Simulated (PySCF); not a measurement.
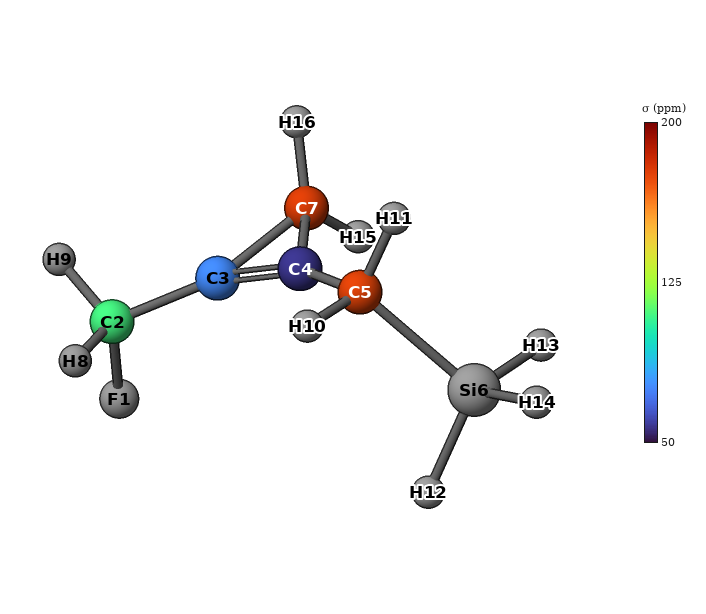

Atoms are coloured by their isotropic NMR shieldings (C only, the others grey). Computed geometry: GFN2-xTB optimisation. No frequency run is at hand to confirm it as a minimum. Properties computed with GIAO PBE0/pcSseg-1 NMR shielding, non-relativistic, gas phase (PySCF 2.14.0).

Which C atom is the most shielded (lowest chemical shift)?

Answer. C7 (176.3 ppm).

Which C atom is the least shielded (highest chemical shift)?

Answer. C4 (57.7 ppm).

How wide is the range of C shifts?

Answer. 118.6 ppm.

List the isotropic NMR shieldings of the C atoms.

```tsv
atom	σ (ppm)
C2	110.0
C3	76.4
C4	57.7
C5	175.0
C7	176.3
```

The geometry is semi-empirical. Around Si such bond lengths and angles can be off by a tenth of an ångström or more and by several degrees, and values that hang on the shape move with them.

Time and hardware: the PBE0/pcSseg-1 NMR shielding run behind this (16 atoms in its input) needed 57 s (wall time) on one thread of Arm Neoverse N1, with a peak memory of 0.77 GiB. The host was shared with other jobs, which can slow a run.
